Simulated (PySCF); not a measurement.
# B₂BrH₇N₂: a tour of settings

Which settings matter for B₂BrH₇N₂ (`Br[BH-]1[NH2+][BH2-][NH2+]1`)?

The runs use PySCF 2.14.0, with density-fitted response routines of our own; the level of theory stands in each step. All values are computed, except where a source is named. Atoms are numbered from 0 throughout.

### 1 The starting structure

12 atoms, charge 0, multiplicity 1; geometry from: GFN2-xTB.

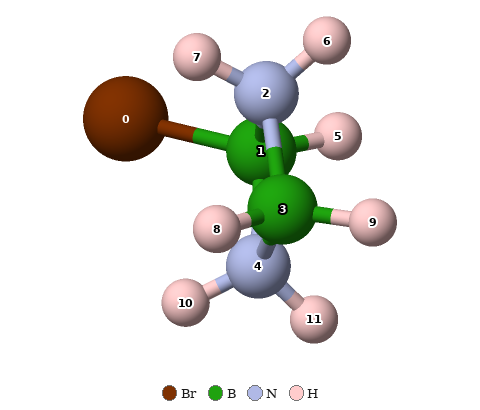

As it starts; bromine brown, boron green, nitrogen light blue, hydrogen pink, atoms numbered.

### 2 J couplings: PBE0/cc-pVDZ

What the job is given:

```
{"job": {"kind": "j", "xc": "PBE0", "basis": "cc-pVDZ"}, "charge": 0, "multiplicity": 1}
Br     2.403599     0.039493    -1.208570
B      1.029307    -0.060501     0.214725
N      0.007291     1.134372     0.112005
B     -1.160584     0.041878     0.001984
N     -0.075510    -1.130981    -0.126320
H      1.499781    -0.191075     1.292667
H     -0.044784     1.758531     0.908432
H      0.105741     1.703304    -0.723329
H     -1.813482     0.168296    -0.976854
H     -1.760075    -0.042919     1.018563
H     -0.012193    -1.519210    -1.062489
H     -0.177893    -1.901875     0.523161
```

Method: PBE0/cc-pVDZ indirect spin-spin coupling, non-relativistic, gas phase.

The run is started by

```sh
$ OMP_NUM_THREADS=1 python probes_run.py task.json out
```

The driver reads the jobs from task.json and runs them one after another.

The log of the run:

```text
coarse grid: 45240 points
cycle   1  E = -2737.1586049486  dE = -5.213e-01  |g| = 3.284e-01  |ddm| = 6.127e+00
cycle   2  E = -2737.1734235110  dE = -1.482e-02  |g| = 2.842e-01  |ddm| = 1.504e+00
cycle   3  E = -2737.1921735690  dE = -1.875e-02  |g| = 5.583e-02  |ddm| = 5.928e-01
cycle   4  E = -2737.1928572646  dE = -6.837e-04  |g| = 2.028e-02  |ddm| = 1.223e-01
cycle   5  E = -2737.1929536023  dE = -9.634e-05  |g| = 2.502e-03  |ddm| = 3.935e-02
cycle   6  E = -2737.1929550684  dE = -1.466e-06  |g| = 1.209e-03  |ddm| = 7.233e-03
final grid: 95080 points
cycle   7  E = -2737.1928656880  dE =  4.617e-08  |g| = 1.372e-03  |ddm| = 5.790e-03
cycle   8  E = -2737.1928654338  dE =  2.542e-07  |g| = 1.657e-03  |ddm| = 5.742e-03
cycle   9  E = -2737.1928662481  dE = -8.143e-07  |g| = 1.229e-04  |ddm| = 3.169e-03
cycle  10  E = -2737.1928662517  dE = -3.570e-09  |g| = 1.654e-05  |ddm| = 2.224e-04
cycle  11  E = -2737.1928662518  dE = -5.821e-11  |g| = 2.822e-06  |ddm| = 3.263e-05
converged SCF energy = -2737.1928662518

Indirect spin-spin couplings (Hz)
  i      j    bonds     total        FC       PSO       DSO        SD
  1 B    2 N    1    -14.423   -13.964    -0.001    -0.151    -0.308
  1 B    3 B    2     -4.086    -4.178    -0.066     0.159    -0.001
  1 B    4 N    1    -14.420   -13.960    -0.001    -0.151    -0.307
  1 B    5 H    1    119.511   118.417    -1.066     1.699     0.460
  1 B    6 H    2      0.100    -0.068     0.272    -0.172     0.066
  1 B    7 H    2     -2.045    -2.384     0.280    -0.042     0.101
  1 B    8 H    3      1.225     1.238     0.205    -0.196    -0.023
  1 B    9 H    3      0.146     0.066     0.120    -0.018    -0.022
  1 B   10 H    2     -2.052    -2.391     0.280    -0.042     0.101
  1 B   11 H    2      0.094    -0.074     0.272    -0.171     0.066
  2 N    3 B    1    -10.873   -10.126    -0.256    -0.107    -0.384
  2 N    4 N    2      3.399     3.306     0.058     0.011     0.024
  2 N    5 H    2     -1.296    -1.202    -0.030    -0.042    -0.021
  2 N    6 H    1    -72.885   -70.384    -2.166    -0.363     0.028
  2 N    7 H    1    -73.087   -70.649    -2.088    -0.402     0.052
  2 N    8 H    2      0.018     0.116    -0.071    -0.008    -0.018
  2 N    9 H    2     -0.011     0.098    -0.081    -0.011    -0.017
  2 N   10 H    3     -0.503    -0.496    -0.120     0.100     0.013
  2 N   11 H    3     -3.319    -3.374    -0.133     0.176     0.013
  3 B    4 N    1    -10.873   -10.126    -0.256    -0.107    -0.384
  3 B    5 H    3     -0.076    -0.020     0.143    -0.167    -0.032
  3 B    6 H    2     -0.811    -0.833     0.355    -0.414     0.081
  3 B    7 H    2     -2.050    -2.095     0.273    -0.292     0.065
  3 B    8 H    1    105.750   105.374    -1.002     1.024     0.354
  3 B    9 H    1    101.667   101.309    -1.000     1.020     0.339
  3 B   10 H    2     -2.053    -2.098     0.272    -0.292     0.065
  3 B   11 H    2     -0.804    -0.827     0.356    -0.415     0.082
  4 N    5 H    2     -1.303    -1.208    -0.030    -0.042    -0.021
  4 N    6 H    3     -3.315    -3.371    -0.133     0.176     0.013
  4 N    7 H    3     -0.505    -0.498    -0.120     0.100     0.013
  4 N    8 H    2      0.011     0.109    -0.071    -0.008    -0.018
  4 N    9 H    2     -0.005     0.104    -0.081    -0.011    -0.017
  4 N   10 H    1    -73.090   -70.651    -2.088    -0.402     0.052
  4 N   11 H    1    -72.885   -70.384    -2.167    -0.363     0.028
  5 H    6 H    3      4.711     4.218     0.038     0.454         -
  5 H    7 H    3      3.997     4.407     1.607    -2.018         -
  5 H    8 H    4     -0.665    -0.250     1.113    -1.529         -
  5 H    9 H    4      0.767     0.604     0.218    -0.055         -
  5 H   10 H    3      4.001     4.412     1.608    -2.018         -
  5 H   11 H    3      4.708     4.216     0.038     0.454         -
  6 H    7 H    2     -9.845    -9.784     3.772    -3.832         -
  6 H    8 H    3      2.179     2.671     1.416    -1.908         -
  6 H    9 H    3      5.530     5.285     0.035     0.210         -
  6 H   10 H    4     -1.140    -0.468     1.935    -2.607         -
  6 H   11 H    4      0.174     0.619     1.317    -1.761         -
  7 H    8 H    3      6.400     5.950    -0.081     0.531         -
  7 H    9 H    3      4.508     5.038     1.636    -2.166         -
  7 H   10 H    4     -0.266    -0.284     0.642    -0.623         -
  7 H   11 H    4     -1.139    -0.467     1.935    -2.607         -
  8 H    9 H    2     -5.543    -5.108     0.862    -1.297         -
  8 H   10 H    3      6.402     5.952    -0.083     0.533         -
  8 H   11 H    3      2.182     2.674     1.417    -1.909         -
  9 H   10 H    3      4.511     5.041     1.636    -2.166         -
  9 H   11 H    3      5.533     5.289     0.037     0.207         -
 10 H   11 H    2     -9.846    -9.786     3.772    -3.832         -
```

Run time: 14 s. Hardware: 1 thread of Arm Neoverse V2, shared host; peak memory 0.71 GiB.

The basis is not made for couplings: without tight functions at the nuclei these values are rough.

A choice of the couplings up to four bonds, sorted by the number of bonds, with means over like pairs; isotopes 11B, 1H, 15N:

```tsv
pair	bonds	J (Hz)	Fermi contact (Hz)	dihedral (°)
B1–H5	1	119.5	118.4	–
B3–H8	1	105.8	105.4	–
B3–H9	1	101.7	101.3	–
N2–H7	1	-73.1	-70.7	–
N2–H6	1	-72.9	-70.4	–
B1–N2	1	-14.4	-14.0	–
N2–B3	1	-10.9	-10.1	–
H6–H7	2	-9.8	-9.8	–
H8–H9	2	-5.5	-5.1	–
B1–B3	2	-4.1	-4.2	–
N2–N4	2	3.4	3.3	–
B3–H7	2	-2.1	-2.1	–
B1–H7	2	-2.0	-2.4	–
N2–H5	2	-1.3	-1.2	–
H7–H8	3	6.4	6.0	-8
H6–H9	3	5.5	5.3	-14
H5–H6	3	4.7	4.2	9
H7–H9	3	4.5	5.0	-140
H5–H7	3	4.0	4.4	137
N2–H11	3	-3.3	-3.4	–
H6–H8	3	2.2	2.7	118
B1–H8	3	1.2	1.2	–
H6–H10	4	-1.1	-0.5	–
```

The spin-dipole term was solved for some atoms only; pairs without it lack that part.

The response was solved for the nuclei of B, H, N alone, so couplings that need other nuclei can be missing.

Quadrupole couplings from the field gradients of the same density:

```tsv
atom	isotope	eQq/h (MHz)	η
Br0	79Br	273.3	0.06
N4	14N	-2.290	0.46
N2	14N	-2.290	0.46
B3	11B	-1.795	0.71
B1	11B	-1.531	0.25
```

### 3 Ultraviolet spectrum: PBE0/def2-TZVP

The job, as its differences from that of step 2:

```diff
@@ -1,2 +1,2 @@
-{"job": {"kind": "j", "xc": "PBE0", "basis": "cc-pVDZ"}, "charge": 0, "multiplicity": 1}
+{"job": {"kind": "uv", "xc": "PBE0", "basis": "def2-TZVP", "nstates": 6, "ntriplets": 0, "tda": false, "scf": {"conv": 1e-06}}, "charge": 0, "multiplicity": 1}
 Br     2.403599     0.039493    -1.208570
```

With the program's defaults for keys left out, this is: TDDFT PBE0/def2-TZVP, vertical, gas phase, core orbitals frozen in the response.

The log of the run:

```text
final grid: 95080 points
cycle   1  E = -2737.2355873693  dE = -5.763e-01  |g| = 4.136e-01  |ddm| = 2.453e+00
cycle   2  E = -2737.2486608394  dE = -1.307e-02  |g| = 3.410e-01  |ddm| = 7.299e-01
cycle   3  E = -2737.2716900858  dE = -2.303e-02  |g| = 9.066e-02  |ddm| = 3.680e-01
cycle   4  E = -2737.2734734901  dE = -1.783e-03  |g| = 1.950e-02  |ddm| = 8.158e-02
cycle   5  E = -2737.2735588210  dE = -8.533e-05  |g| = 5.899e-03  |ddm| = 1.719e-02
cycle   6  E = -2737.2735657180  dE = -6.897e-06  |g| = 8.942e-04  |ddm| = 4.449e-03
cycle   7  E = -2737.2735658829  dE = -1.650e-07  |g| = 3.497e-04  |ddm| = 9.395e-04
converged SCF energy = -2737.2735658829

Static polarisability (au): isotropic 63.662, principal 56.812 57.653 76.522

Singlet excitations
state   eV       nm        f      main configurations
  1   6.9939    177.3   0.02852   H->L 0.93
  2   7.1443    173.5   0.00513   H->L+1 0.96
  3   7.2287    171.5   0.02415   H-1->L 0.91
  4   7.4637    166.1   0.00323   H->L+2 0.89
  5   7.5905    163.3   0.05345   H-1->L+1 0.95
  6   7.8009    158.9   0.00562   H-1->L+2 0.87
```

It took 17 s on 1 thread of Arm Neoverse V2, shared host; peak memory 0.78 GiB.

Frontier orbitals and where they lie:

```tsv
orbital	eV	atoms
HOMO−3	-8.90	Br0 32 %, B3 17 %, B1 13 %
HOMO−2	-8.77	B3 42 %, H8 25 %, H9 12 %
HOMO−1	-7.80	Br0 86 %, B1 7 %
HOMO	-7.51	Br0 74 %, B1 10 %, H5 6 %
LUMO	0.56	B3 15 %, H11 13 %, H6 13 %
LUMO+1	0.71	B3 35 %, B1 19 %, H6 11 %
LUMO+2	1.21	B1 22 %, B3 18 %, Br0 11 %
```

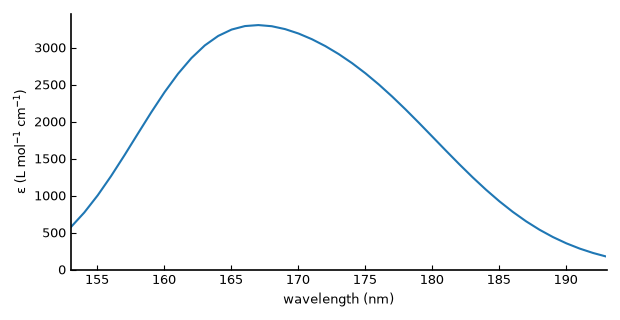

Absorption spectrum: each of the 6 states is a Gaussian band of 0.4 eV half-width at 1/e. Beyond the last state computed it falls off for lack of states.

Further results of this job:

```tsv
property	computed
dipole moment (D)	1.84
polarisability (Å³)	9.43
HOMO–LUMO gap (eV)	8.07
−ε(HOMO) (eV)	7.51
```

### 4 Indirect couplings: PBE0/pcSseg-0

The job, as its differences from that of step 3:

```diff
@@ -1,2 +1,2 @@
-{"job": {"kind": "uv", "xc": "PBE0", "basis": "def2-TZVP", "nstates": 6, "ntriplets": 0, "tda": false, "scf": {"conv": 1e-06}}, "charge": 0, "multiplicity": 1}
+{"job": {"kind": "j", "xc": "PBE0", "basis": "pcSseg-0"}, "charge": 0, "multiplicity": 1}
 Br     2.403599     0.039493    -1.208570
```

Method: PBE0/pcSseg-0 indirect spin-spin coupling, non-relativistic, gas phase.

The log of the run:

```text
coarse grid: 45240 points
cycle   1  E = -2733.9574406453  dE = -1.277e+00  |g| = 2.901e-01  |ddm| = 3.228e+00
cycle   2  E = -2733.9751264122  dE = -1.769e-02  |g| = 1.567e-01  |ddm| = 8.291e-01
cycle   3  E = -2733.9821660531  dE = -7.040e-03  |g| = 4.170e-02  |ddm| = 3.298e-01
cycle   4  E = -2733.9825660525  dE = -4.000e-04  |g| = 1.080e-02  |ddm| = 6.235e-02
cycle   5  E = -2733.9825918789  dE = -2.583e-05  |g| = 2.326e-03  |ddm| = 1.144e-02
cycle   6  E = -2733.9825928638  dE = -9.849e-07  |g| = 8.665e-04  |ddm| = 3.426e-03
final grid: 95080 points
cycle   7  E = -2733.9825310745  dE = -7.376e-09  |g| = 1.028e-03  |ddm| = 3.550e-03
cycle   8  E = -2733.9825309399  dE =  1.346e-07  |g| = 1.288e-03  |ddm| = 3.608e-03
cycle   9  E = -2733.9825313606  dE = -4.207e-07  |g| = 8.589e-05  |ddm| = 1.955e-03
cycle  10  E = -2733.9825313625  dE = -1.895e-09  |g| = 8.125e-06  |ddm| = 9.717e-05
cycle  11  E = -2733.9825313625  dE = -2.728e-12  |g| = 1.679e-06  |ddm| = 1.835e-05
converged SCF energy = -2733.9825313625

Indirect spin-spin couplings (Hz)
  i      j    bonds     total        FC       PSO       DSO        SD
  1 B    2 N    1    -18.759   -18.273    -0.014    -0.150    -0.322
  1 B    3 B    2     -7.478    -7.558    -0.068     0.158    -0.010
  1 B    4 N    1    -18.753   -18.268    -0.014    -0.150    -0.322
  1 B    5 H    1    164.845   163.535    -0.597     1.737     0.171
  1 B    6 H    2     -3.781    -3.762     0.035    -0.138     0.085
  1 B    7 H    2     -5.615    -5.789     0.069    -0.011     0.117
  1 B    8 H    3      1.463     1.591     0.088    -0.191    -0.025
  1 B    9 H    3      0.253     0.236     0.048    -0.013    -0.018
  1 B   10 H    2     -5.620    -5.794     0.068    -0.011     0.117
  1 B   11 H    2     -3.789    -3.771     0.035    -0.138     0.085
  2 N    3 B    1    -13.772   -12.954    -0.305    -0.106    -0.407
  2 N    4 N    2      5.542     5.424     0.074     0.011     0.034
  2 N    5 H    2     -0.702    -0.611    -0.033    -0.044    -0.014
  2 N    6 H    1    -74.578   -71.835    -2.509    -0.437     0.204
  2 N    7 H    1    -71.709   -68.995    -2.460    -0.477     0.223
  2 N    8 H    2      0.564     0.645    -0.061    -0.010    -0.010
  2 N    9 H    2      0.698     0.797    -0.078    -0.012    -0.008
  2 N   10 H    3     -0.393    -0.431    -0.070     0.095     0.012
  2 N   11 H    3     -3.599    -3.710    -0.070     0.170     0.010
  3 B    4 N    1    -13.771   -12.954    -0.305    -0.106    -0.406
  3 B    5 H    3     -0.019     0.117     0.058    -0.163    -0.031
  3 B    6 H    2     -4.344    -4.191     0.132    -0.382     0.098
  3 B    7 H    2     -5.025    -4.914     0.070    -0.260     0.080
  3 B    8 H    1    141.378   140.855    -0.618     1.068     0.073
  3 B    9 H    1    137.709   137.210    -0.618     1.062     0.054
  3 B   10 H    2     -5.030    -4.919     0.069    -0.260     0.079
  3 B   11 H    2     -4.338    -4.185     0.132    -0.383     0.098
  4 N    5 H    2     -0.707    -0.617    -0.033    -0.044    -0.014
  4 N    6 H    3     -3.595    -3.705    -0.070     0.170     0.010
  4 N    7 H    3     -0.395    -0.432    -0.070     0.095     0.012
  4 N    8 H    2      0.557     0.638    -0.061    -0.010    -0.010
  4 N    9 H    2      0.706     0.804    -0.078    -0.012    -0.008
  4 N   10 H    1    -71.711   -68.997    -2.461    -0.477     0.223
  4 N   11 H    1    -74.583   -71.841    -2.509    -0.437     0.204
  5 H    6 H    3      4.364     3.958    -0.101     0.507         -
  5 H    7 H    3      2.693     3.813     0.817    -1.936         -
  5 H    8 H    4     -1.182    -0.355     0.674    -1.502         -
  5 H    9 H    4      0.548     0.507     0.076    -0.036         -
  5 H   10 H    3      2.696     3.816     0.817    -1.937         -
  5 H   11 H    3      4.362     3.956    -0.101     0.507         -
  6 H    7 H    2    -11.432    -9.818     1.760    -3.374         -
  6 H    8 H    3      1.259     2.396     0.692    -1.829         -
  6 H    9 H    3      4.903     4.735    -0.095     0.262         -
  6 H   10 H    4     -1.964    -0.457     1.013    -2.519         -
  6 H   11 H    4     -0.689     0.314     0.689    -1.692         -
  7 H    8 H    3      5.673     5.257    -0.168     0.584         -
  7 H    9 H    3      3.096     4.360     0.818    -2.082         -
  7 H   10 H    4     -0.560    -0.297     0.305    -0.568         -
  7 H   11 H    4     -1.963    -0.457     1.013    -2.519         -
  8 H    9 H    2     -8.246    -7.520     0.490    -1.217         -
  8 H   10 H    3      5.677     5.260    -0.169     0.586         -
  8 H   11 H    3      1.263     2.400     0.692    -1.830         -
  9 H   10 H    3      3.097     4.361     0.818    -2.082         -
  9 H   11 H    3      4.902     4.737    -0.094     0.259         -
 10 H   11 H    2    -11.432    -9.819     1.760    -3.374         -
```

Wall time 7 s (1 thread of Arm Neoverse V2, shared host).

This basis has no tight s functions, so the Fermi-contact terms are rough.

This run: J(B1,H5) 164.8 Hz, J(B3,H8) 141.4 Hz, J(B3,H9) 137.7 Hz (means over like pairs).

(Part 1 of 2 ends here.)
